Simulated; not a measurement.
# honeycomb SnTe bilayer, like faces together: electron bands

Honeycomb SnTe bilayer, like faces together; a = 4.228 Å in the plane. These bands were calculated with the PBE functional and spin–orbit coupling (a plane-wave cutoff of 420 eV and 12 × 12 × 1 k-points). Zero is the top of the valence band.

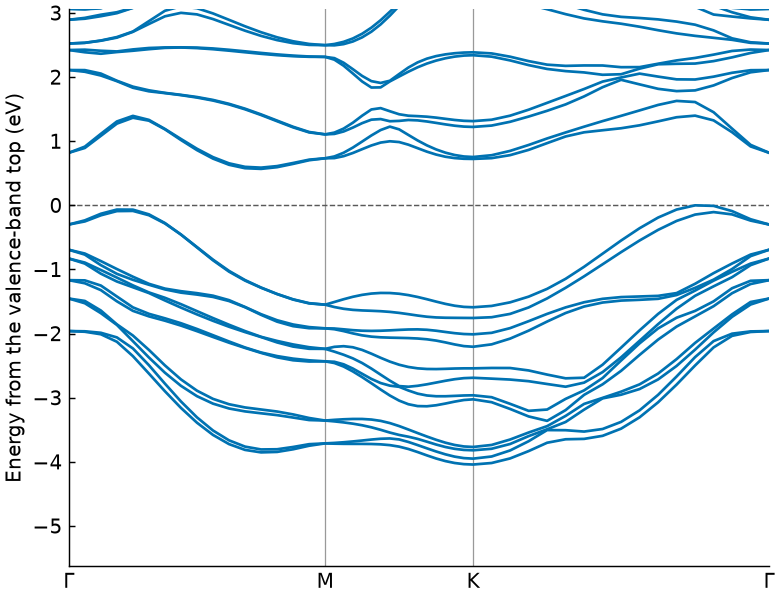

**Where on the path does the valence band peak?** Between Γ and K (about 25 % of the way from Γ).

**Where does the lowest empty state lie?** Between M and Γ (about 25 % of the way from M).

**Is the gap on this path direct, and how large is it?** Indirect, 0.57 eV; the smallest vertical gap is 1.12 eV.

Gaps from PBE tend to fall short of measured ones, often by a third or more.

Cost of the run (SCF and bands, PBE, spin-orbit, SnTe, 4 atoms, k-mesh 12×12×1, cutoff 420 eV): 40 s of wall time on 4 threads of AMD EPYC 9R45 (Zen 5), shared host.
